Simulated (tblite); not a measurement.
**Molecular dynamics of C₆H₇P (part 1 of 2)**

C₆H₇P, SMILES Cc1ccpcc1, computed with GFN2-xTB Langevin dynamics, gas phase (tblite 0.8.0).

It belongs to a series of runs on one base structure; here: ethynyl replaced by CH3.

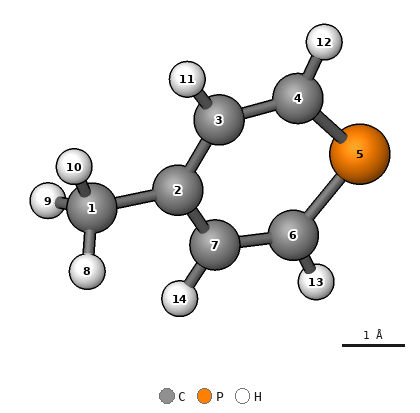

**Figure 1.** The input geometry (ball-and-stick view, seen at a tilt; atoms are numbered from 1 in the order of the input).

Input:
```
{"job": {"kind": "md", "xc": "GFN2-xTB", "basis": "xTB", "temperature": 600, "steps": 2000, "every": 50}, "charge": 0, "multiplicity": 1}
C      1.975749     0.049896     0.078109
C      0.478378     0.000019     0.021559
C     -0.178957    -1.219109    -0.089334
C     -1.549276    -1.357847    -0.153604
P     -2.699201    -0.062057    -0.107576
C     -1.608302     1.280412     0.024774
C     -0.235274     1.194146     0.072517
H      2.305383     0.669647     0.910729
H      2.372164     0.487830    -0.838454
H      2.398536    -0.944754     0.194275
H      0.424551    -2.118577    -0.126934
H     -1.956568    -2.358365    -0.238702
H     -2.059615     2.264103     0.074679
H      0.331756     2.114183     0.155798
```

The first line tells a small driver script what to run in tblite; the rest is the geometry in Å.

Run as:
```bash
OMP_NUM_THREADS=1 python <driver script> task.json out
```

Log:
```
t/fs     T/K      E/eV
    0.0   464.8   -514.22396
   25.0   307.3   -513.75846
   50.0   543.5   -513.43451
   75.0   501.2   -513.39449
  100.0   551.3   -513.67087
  125.0   490.0   -513.48609
  150.0   640.9   -513.31755
  175.0   624.7   -513.28102
  200.0   521.8   -513.04698
  225.0   637.6   -513.45288
  250.0   270.3   -512.95034
  275.0   587.0   -513.36718
  300.0   358.7   -512.95938
  325.0   594.8   -513.34837
  350.0   816.3   -513.12100
  375.0   814.8   -513.28630
  400.0   759.1   -513.19924
  425.0   800.7   -512.93986
  450.0   754.9   -512.96971
  475.0   766.9   -512.79000
  500.0   789.0   -512.64279
  525.0   829.9   -512.64446
  550.0  1120.7   -512.99685
  575.0  1141.2   -512.69361
  600.0  1115.2   -512.65643
  625.0   794.9   -512.56669
  650.0  1075.6   -512.92971
  675.0   661.9   -512.54299
  700.0   552.3   -512.43558
  725.0   734.2   -512.92861
  750.0   791.1   -513.06479
  775.0   680.1   -512.98183
  800.0   813.5   -512.79299
  825.0   786.2   -512.50106
  850.0   778.7   -512.59933
  875.0   806.0   -512.74675
  900.0   762.1   -512.94659
  925.0   546.4   -513.01768
  950.0   565.7   -513.23633
  975.0   358.7   -513.21377
 1000.0   590.7   -513.48167
```

Trajectory as extended XYZ (Å, eV, eV/Å), 33 of the 41 frames kept, from step=0 to step=40:
```
14
Properties=species:S:1:pos:R:3:forces:R:3 step=0 time_fs=0.0 energy=-514.22396 temperature=464.8
C     1.9757    0.0499    0.0781   -0.0004  -0.0002   0.0025
C     0.4784    0.0000    0.0216   -0.0044   0.0022   0.0019
C    -0.1790   -1.2191   -0.0893   -0.0020  -0.0023   0.0006
C    -1.5493   -1.3578   -0.1536    0.0036  -0.0010  -0.0002
P    -2.6992   -0.0621   -0.1076    0.0054  -0.0001  -0.0021
C    -1.6083    1.2804    0.0248   -0.0006   0.0012   0.0001
C    -0.2353    1.1941    0.0725   -0.0055   0.0056  -0.0007
H     2.3054    0.6696    0.9107    0.0045   0.0009  -0.0008
H     2.3722    0.4878   -0.8385    0.0006  -0.0026  -0.0005
H     2.3985   -0.9448    0.1943   -0.0013  -0.0066  -0.0045
H     0.4246   -2.1186   -0.1269    0.0038   0.0041   0.0011
H    -1.9566   -2.3584   -0.2387    0.0007   0.0050   0.0012
H    -2.0596    2.2641    0.0747   -0.0068  -0.0022  -0.0019
H     0.3318    2.1142    0.1558    0.0025  -0.0039   0.0033
14
Properties=species:S:1:pos:R:3:forces:R:3 step=1 time_fs=25.0 energy=-513.75846 temperature=307.3
C     1.9732    0.0889    0.0475   -0.0101   1.3461  -1.5104
C     0.4361   -0.0018   -0.0167    2.1748   1.3524   0.1620
C    -0.1249   -1.2438   -0.1043   -2.1589  -0.3898   0.1075
C    -1.5157   -1.4178   -0.0761   -0.1778   1.6638  -0.3338
P    -2.7066   -0.0741   -0.1080    1.4433  -1.2140   0.3431
C    -1.6211    1.2973    0.0383   -0.6858  -0.4033  -0.0777
C    -0.2500    1.2390    0.0727    0.4289  -0.2361  -0.3869
H     2.2577    0.7251    0.8722   -0.0506   0.5467   0.1164
H     2.4146    0.5747   -0.9293   -0.8684  -0.8955   1.6820
H     2.5154   -0.8135    0.2473   -0.2344  -0.7684  -0.3435
H     0.4189   -2.1714   -0.2005    0.5056   0.2738   0.1346
H    -1.8802   -2.4210   -0.1180   -0.3509  -0.3067  -0.0492
H    -2.2078    2.2134    0.1057    0.5878   0.1613  -0.0697
H     0.3483    2.1919    0.0653   -0.6034  -1.1302   0.2256
14
Properties=species:S:1:pos:R:3:forces:R:3 step=2 time_fs=50.0 energy=-513.43451 temperature=543.5
C     1.9460    0.1642    0.0181    0.7577  -1.0807  -1.9742
C     0.4644    0.0666   -0.0011    0.3598   1.6366   1.0013
C    -0.1422   -1.1133   -0.0598   -0.4186  -4.1776  -0.4682
C    -1.4917   -1.3666   -0.1680    0.4179  -1.0573   0.3614
P    -2.6408   -0.1623   -0.1334   -2.7149   0.2208  -0.3344
C    -1.6846    1.2390    0.0729    0.9205  -1.4061  -0.2211
C    -0.3300    1.2193    0.1522    0.7540  -0.4683  -0.1110
H     2.3210    0.9564    0.6053    0.1986   1.3487   0.0345
H     2.2163    0.2043   -1.1046    0.0940   0.4412   1.6442
H     2.5213   -0.6903    0.4038   -0.7744  -0.2801  -0.1568
H     0.3829   -2.0914   -0.0567    0.5150   0.9079  -0.0266
H    -1.8617   -2.3892   -0.1525    0.2359   0.0634  -0.1572
H    -2.3381    2.0274    0.1002   -0.5970   2.4767   0.3729
H     0.2515    2.0603    0.3977    0.2515   1.3746   0.0352
14
Properties=species:S:1:pos:R:3:forces:R:3 step=4 time_fs=100.0 energy=-513.67087 temperature=551.3
C     1.9113    0.3510   -0.0422    0.9298   1.1556   0.8258
C     0.4585    0.2169    0.0599   -1.4224  -0.6744  -0.8406
C    -0.0340   -1.0727   -0.2081   -1.6207  -1.0023  -0.3772
C    -1.3900   -1.4825   -0.3879    0.7445   1.7353   0.5687
P    -2.6538   -0.2672   -0.1485    0.1406  -1.3017  -0.1641
C    -1.7334    1.1155    0.3048   -2.6265   0.5122   0.4688
C    -0.4072    1.2735    0.3477    2.2179   1.4908  -0.5832
H     2.2567    1.3988    0.0171   -0.2421  -0.4146  -0.2054
H     2.3920   -0.1526   -0.8544   -0.1254  -0.1011  -0.7578
H     2.2768   -0.1420    0.8302    0.7205  -0.3244   0.9082
H     0.7028   -1.8612   -0.3540    0.0079   0.1717  -0.0126
H    -1.7526   -2.4902   -0.6563    0.7675   0.6621   0.1950
H    -2.4184    1.9414    0.5907    0.6464  -0.2117  -0.2826
H    -0.0324    2.3549    0.4223   -0.1380  -1.6975   0.2570
14
Properties=species:S:1:pos:R:3:forces:R:3 step=5 time_fs=125.0 energy=-513.48609 temperature=490.0
C     1.9136    0.4606   -0.0253    1.8116  -0.4024  -1.0659
C     0.4722    0.2271   -0.0466   -1.0572  -2.4724  -0.1358
C     0.0281   -1.0663   -0.4143   -1.5722   0.8209   0.2682
C    -1.3585   -1.3435   -0.4075    1.0088  -1.4047  -0.1123
P    -2.6682   -0.3546   -0.0329   -0.4226   1.5921   0.2865
C    -1.7480    1.1138    0.3440   -4.7452  -1.1730  -0.4752
C    -0.4540    1.2143    0.3370    3.6603   0.5361   0.5606
H     1.9883    1.4880   -0.3708    0.8793   0.2191   0.6012
H     2.4916   -0.1698   -0.7818   -0.9793   0.6025   0.6308
H     2.4299    0.1852    0.9172   -0.5461   0.7883  -0.2693
H     0.6741   -1.8997   -0.7003    0.0608   0.6509   0.1745
H    -1.7729   -2.3500   -0.5776    0.9346   0.0248  -0.2581
H    -2.3742    1.9614    0.5787    0.0378   0.1858   0.2684
H    -0.1468    2.1452    0.8085    0.9293   0.0319  -0.4735
14
Properties=species:S:1:pos:R:3:forces:R:3 step=6 time_fs=150.0 energy=-513.31755 temperature=640.9
C     1.9390    0.5958   -0.0396    0.8075  -0.5777  -0.7935
C     0.5061    0.2376   -0.0213   -1.8026  -2.5237  -0.5398
C    -0.0117   -1.0196   -0.5123   -1.5354   0.4050  -0.5929
C    -1.3957   -1.4485   -0.6109    1.0758   2.5361   0.7412
P    -2.6717   -0.3853    0.0685    0.7707  -0.4071  -0.5477
C    -1.7489    1.0607    0.4445   -2.5649  -0.8292  -0.1194
C    -0.4258    1.1803    0.3666    1.6763   0.9299   0.2416
H     1.9369    1.5910   -0.5166    0.6463  -0.0773   0.9948
H     2.5134   -0.0364   -0.7574   -0.4004   0.1182   0.5644
H     2.4184    0.4481    0.9684   -0.4755   0.7582  -1.0327
H     0.6813   -1.6341   -1.0684    0.2389  -0.1991   0.2385
H    -1.8099   -2.2538   -1.2472    0.9462   0.3186   0.7626
H    -2.2621    1.9948    0.6820   -0.4016  -0.5788   0.1149
H    -0.1563    2.1909    0.6306    1.0186   0.1268  -0.0319
14
Properties=species:S:1:pos:R:3:forces:R:3 step=8 time_fs=200.0 energy=-513.04698 temperature=521.8
C     2.0315    0.5595   -0.1990   -3.3190  -2.0983   3.2288
C     0.4450    0.4091   -0.3032   -0.2706   0.5438   0.6515
C    -0.1181   -0.7535   -0.8431   -0.1617  -0.1130   0.1184
C    -1.3893   -1.3347   -0.6494    1.5975   2.1482  -0.4285
P    -2.6318   -0.5263    0.2116   -0.4708  -0.3924   0.1462
C    -1.7798    0.8762    0.7441    0.8479   0.8217   0.5799
C    -0.4536    1.2722    0.4203    0.3564  -1.2572   1.4861
H     2.4773    1.4152   -0.5383    0.5954   1.9603  -1.0916
H     2.5231   -0.3444   -0.5794   -0.2737   0.4079   0.2477
H     2.0928    0.6116    0.9925    0.4691  -0.3499  -2.2641
H     0.5103   -1.3485   -1.4723    0.5897  -0.2889  -0.1537
H    -1.5401   -2.1923   -1.2361   -0.4966  -1.0389  -0.2412
H    -2.3995    1.3604    1.5634    1.1016   0.1811  -1.1975
H     0.0049    2.0609    1.0809   -0.5652  -0.5244  -1.0819
14
Properties=species:S:1:pos:R:3:forces:R:3 step=9 time_fs=225.0 energy=-513.45288 temperature=637.6
C     1.8398    0.6323   -0.2723    1.8273   0.9232  -1.9180
C     0.4095    0.3448   -0.2168   -0.5881   2.1204   1.1394
C    -0.1071   -0.6537   -0.9721    1.5593  -1.1713  -0.6444
C    -1.3227   -1.2018   -0.7817   -1.6124  -0.5498   0.0970
P    -2.5833   -0.6236    0.2983    1.2523   0.4891  -0.6840
C    -1.7578    0.8722    0.7912   -0.7281   0.1227  -0.5430
C    -0.4348    1.1942    0.5505    0.1909  -0.8659  -0.2536
H     2.1595    1.6593   -0.6998   -0.9127  -1.3347   0.0814
H     2.2723   -0.1660   -0.9520    0.1443   1.0319   1.0839
H     2.3028    0.7151    0.6929    0.1735  -0.7070   0.5240
H     0.5649   -1.2389   -1.6521   -0.4107   0.8110   0.4808
H    -1.4068   -2.0420   -1.4482   -1.0780  -0.4861   0.2346
H    -2.5088    1.6040    1.1429    0.8960  -0.2645   0.4060
H     0.0955    2.0606    0.9590   -0.7136  -0.1189  -0.0040
14
Properties=species:S:1:pos:R:3:forces:R:3 step=10 time_fs=250.0 energy=-512.95034 temperature=270.3
C     1.8362    0.7438   -0.3181   -2.4935   1.2109  -4.7288
C     0.3804    0.3281   -0.2132   -0.7015   1.4924   1.4381
C    -0.1331   -0.7657   -0.8999    2.4349   1.2231  -1.6057
C    -1.3777   -1.2258   -0.8371   -1.3544  -1.4044   0.2837
P    -2.4440   -0.6234    0.3422   -3.5494  -1.1473   0.2605
C    -1.8663    0.9327    0.7170    1.1409   0.1862   0.6459
C    -0.5152    1.1366    0.5850    1.6745   0.4789  -1.5857
H     2.0268    1.7957   -0.8046   -0.9445  -1.5698   0.4068
H     2.2369    0.0288   -1.0088    0.7504  -0.2984  -0.2375
H     2.3781    0.8418    0.4979    1.9974  -0.2211   4.1003
H     0.3411   -1.1939   -1.7740    1.2202   0.1366   0.2765
H    -1.6037   -2.1015   -1.4685   -0.3392   0.4871   0.6301
H    -2.5296    1.6189    1.2505    0.4106  -0.2438  -0.1297
H    -0.0654    2.0988    0.8578   -0.2465  -0.3305   0.2457
14
Properties=species:S:1:pos:R:3:forces:R:3 step=11 time_fs=275.0 energy=-513.36718 temperature=587.0
C     1.7390    0.9002   -0.3839    0.9963   0.7395  -2.1709
C     0.3250    0.4363   -0.3217    1.5813   0.4534  -0.7765
C    -0.0392   -0.7299   -0.9839    0.0121  -0.5783   0.4275
C    -1.2503   -1.3231   -0.7336   -2.2603  -0.4379  -0.1295
P    -2.5794   -0.7131    0.3873    3.3104   1.0659  -1.2996
C    -1.6872    0.7952    0.8287   -1.4425  -0.8911   0.3358
C    -0.4699    1.2910    0.4330   -0.8514  -3.0894  -0.3550
H     1.7984    1.9141   -0.8113   -0.2804  -0.0341   0.0206
H     2.4897    0.3552   -0.9916   -0.8355  -0.3496   0.2535
H     2.1493    1.0040    0.5694    0.5555  -0.0642   1.6960
H     0.7217   -1.3059   -1.5800   -0.8072   0.8421   0.5627
H    -1.5257   -2.2262   -1.3498    0.3102   0.8020   0.8935
H    -2.1398    1.3570    1.6221   -0.6435   0.2782   0.1967
H    -0.0152    2.0653    0.9630    0.3550   1.2633   0.3451
14
Properties=species:S:1:pos:R:3:forces:R:3 step=12 time_fs=300.0 energy=-512.95938 temperature=358.7
C     1.8008    1.0721   -0.6390   -0.2884  -3.1092   3.5332
C     0.3286    0.5557   -0.4622    1.0537  -0.2499   0.6342
C    -0.1056   -0.6653   -0.9473    2.1244  -1.1064  -1.1750
C    -1.2549   -1.2956   -0.6011   -0.6050  -0.1622   0.2382
P    -2.5184   -0.7419    0.4005   -1.2918  -0.6387   0.7838
C    -1.7385    0.6540    0.9732   -0.9747   1.5372   0.2812
C    -0.5461    1.0822    0.5045    1.6737   3.4561  -0.7795
H     1.9216    2.0470   -0.8920   -0.2398   2.8077  -0.6594
H     2.5109    0.5069   -1.2630   -0.9472  -0.2918   0.1623
H     2.2586    0.9820    0.5041   -0.9439   0.1936  -2.5669
H     0.5387   -1.2988   -1.6223   -0.3297   0.9939   0.5423
H    -1.4415   -2.2861   -0.9173    0.0470  -0.8788  -0.8326
H    -2.2454    1.4594    1.5516   -0.0410  -1.1797  -0.0694
H    -0.4134    2.1807    0.7848    0.7629  -1.3717  -0.0924
14
Properties=species:S:1:pos:R:3:forces:R:3 step=14 time_fs=350.0 energy=-513.12100 temperature=816.3
C     1.3096    1.3170   -1.1002    1.0061   1.9857   1.3264
C     0.2746    0.5279   -0.4227   -0.4979  -1.6266  -0.6191
C    -0.0242   -0.7361   -0.9661   -0.5675  -0.1638   0.4782
C    -1.2232   -1.3602   -0.6955   -0.5545  -0.3453   0.7388
P    -2.3109   -0.8304    0.5909   -1.1273  -0.3454  -0.0238
C    -1.6978    0.7046    1.1582    0.6468  -2.1332  -1.8710
C    -0.5440    1.0938    0.5212   -0.2317   0.6187   0.2728
H     0.9552    2.4100   -0.9873    0.6270  -1.4964  -1.2943
H     1.6644    0.8760   -2.0166   -0.8923   0.5266  -0.8379
H     2.2772    1.3604   -0.5939    0.0464  -0.1486   0.8632
H     0.7111   -1.2370   -1.5679    0.0315   0.0983  -0.5418
H    -1.6193   -2.2930   -1.1975    0.9233   1.0407   0.5445
H    -2.2008    1.4392    1.7235   -0.5288  -0.0235   0.7783
H    -0.3281    2.0557    0.8423    1.1189   2.0129   0.1857
14
Properties=species:S:1:pos:R:3:forces:R:3 step=15 time_fs=375.0 energy=-513.28630 temperature=814.8
C     1.2253    1.4432   -1.2612   -1.3096   1.0849  -2.9019
C     0.1647    0.6821   -0.6585   -0.8749  -3.0133   0.9583
C    -0.1483   -0.6804   -0.9872    0.3360  -0.4883  -0.7414
C    -1.1834   -1.4592   -0.4823   -0.5774  -0.7169  -0.9772
P    -2.3611   -0.8821    0.6874    1.5479   0.2081  -0.0573
C    -1.4290    0.5244    1.1722   -0.8524   0.0617  -0.4927
C    -0.3972    1.1941    0.4803   -2.6089  -2.4693   0.6889
H     0.9687    2.4974   -1.0845    0.1668  -0.0689  -0.8774
H     1.3984    1.1231   -2.3209   -0.4163   0.8013   0.5583
H     2.1230    1.3200   -0.8200    3.0115  -0.6944   1.7696
H     0.4620   -1.2375   -1.7610   -0.4691   1.0742   0.7422
H    -1.4127   -2.5107   -0.9577    0.6652   1.9994   0.8771
H    -1.9257    1.0133    2.0101    0.4313   0.2389  -0.0422
H    -0.2303    2.1247    0.8780    0.9499   1.9828   0.4958
14
Properties=species:S:1:pos:R:3:forces:R:3 step=16 time_fs=400.0 energy=-513.19924 temperature=759.1
C     1.1723    1.4399   -1.5289   -4.6524  -0.9297  -0.7163
C     0.1724    0.6793   -0.6056    0.3077  -0.4071  -0.9989
C    -0.2955   -0.5529   -1.1525    0.8233  -0.4420   0.6347
C    -1.1387   -1.3913   -0.4450   -0.4159  -0.3614  -1.1234
P    -2.2674   -0.9574    0.8000    0.9848   0.6263  -0.2170
C    -1.5389    0.5836    1.1895    0.9679  -0.3242   0.0681
C    -0.3382    1.1491    0.6022   -2.2365  -0.3506   1.0184
H     0.8179    2.4788   -1.5399    0.6653  -0.3137  -0.2552
H     1.0076    0.9092   -2.5119   -0.0063   1.1123   0.5354
H     2.1502    1.2750   -1.3621    3.0817  -0.0327   1.2505
H     0.1787   -1.0401   -2.0729   -0.5256   1.1206   1.2633
H    -1.2819   -2.3818   -0.8828   -0.0378   0.1109   0.1089
H    -2.0516    0.9006    2.1268    0.9870   0.7404  -0.7928
H     0.0234    2.0397    1.1499    0.0568  -0.5489  -0.7758
14
Properties=species:S:1:pos:R:3:forces:R:3 step=18 time_fs=450.0 energy=-512.96971 temperature=754.9
C     0.8805    1.5790   -1.4714    1.6122  -0.6635  -0.5682
C     0.0273    0.6017   -0.6697   -0.6816   3.3972   0.5334
C    -0.3926   -0.6046   -1.1742    0.4750   0.7147  -0.9646
C    -1.3545   -1.4301   -0.7302   -1.9425   0.5674   2.6329
P    -2.0409   -0.9724    0.9050    0.8240  -0.7548  -0.5661
C    -1.1334    0.4676    1.4060   -1.5914  -1.6722  -1.1213
C    -0.5120    1.2223    0.4532    1.2309  -0.9043   0.8105
H     1.0366    2.6152   -1.0399   -0.1820  -1.5723  -0.0544
H     0.5681    1.7753   -2.5086   -0.2656  -0.4064   0.3270
H     1.8734    1.0216   -1.5651   -0.7850   1.1060   0.0616
H     0.0146   -0.5953   -2.1318    0.6155  -1.4371  -1.9036
H    -1.8945   -2.2367   -1.2423    0.7788   0.4487   0.1126
H    -1.3805    0.7556    2.3952   -0.1240   0.6541   0.5621
H    -0.1590    2.1972    0.7067    0.0356   0.5224   0.1381
14
Properties=species:S:1:pos:R:3:forces:R:3 step=19 time_fs=475.0 energy=-512.79000 temperature=766.9
C     0.9921    1.5842   -1.5043    1.6019   1.9417  -1.3695
C    -0.1077    0.7988   -0.9112   -0.5607   0.1730   3.0323
C    -0.5741   -0.4634   -1.3183    3.7119   2.5017  -2.9844
C    -1.3317   -1.2148   -0.5747   -3.4560  -5.3527   1.2857
P    -2.0430   -1.0984    1.0077    0.9281   1.6038   0.1855
C    -1.1755    0.3743    1.3518    0.2394   0.8187   0.2014
C    -0.3946    1.0999    0.4486   -0.3401  -0.0745  -0.5255
H     1.3975    2.4240   -0.8998   -1.0978  -0.2112   0.4003
H     0.8814    2.1530   -2.5174   -0.2434  -1.7120   1.2861
H     1.9130    0.9888   -1.4845   -0.2951  -0.4780  -0.8506
H     0.0277   -0.7112   -2.2315   -1.3079  -0.7142   0.3940
H    -1.6894   -2.3234   -0.8307    1.1129   1.9407  -0.7631
H    -1.1602    0.8340    2.3502   -0.3397  -0.4869  -0.2612
H     0.0589    1.9937    0.8578    0.0467   0.0500  -0.0310
14
Properties=species:S:1:pos:R:3:forces:R:3 step=20 time_fs=500.0 energy=-512.64279 temperature=789.0
C     1.0683    1.4766   -1.6161   -0.2471   0.2945  -1.8379
C    -0.0465    0.7923   -0.7933    1.6234  -0.3416   1.1867
C    -0.6620   -0.3839   -1.3313    0.6363   1.3147   0.2192
C    -1.3942   -1.2886   -0.6343   -0.9116  -0.5313   2.0192
P    -2.0146   -1.0979    1.0598    0.9702   0.6277  -1.8593
C    -1.3058    0.4469    1.2425    0.8612   1.8676   2.3302
C    -0.2541    1.1112    0.5674   -1.1195   0.7718  -0.9907
H     1.5886    2.3269   -1.2708   -0.6087   1.5990   1.8387
H     0.5695    1.9571   -2.5654    1.0194  -1.5999   1.0962
H     2.0941    0.9789   -1.7989   -2.2360  -0.9022  -0.4960
H    -0.4843   -0.4241   -2.3868   -0.0030  -0.7590  -0.4525
H    -1.7386   -2.2757   -0.9056    0.2622   0.1551  -1.2383
H    -1.5659    0.9609    2.2283    0.2654  -0.6660  -1.0164
H     0.1519    2.0951    1.0206   -0.5122  -1.8304  -0.7992
```

Cost: the tblite run behind this (14 atoms in its input) took 37 s on one thread (processor not recorded).
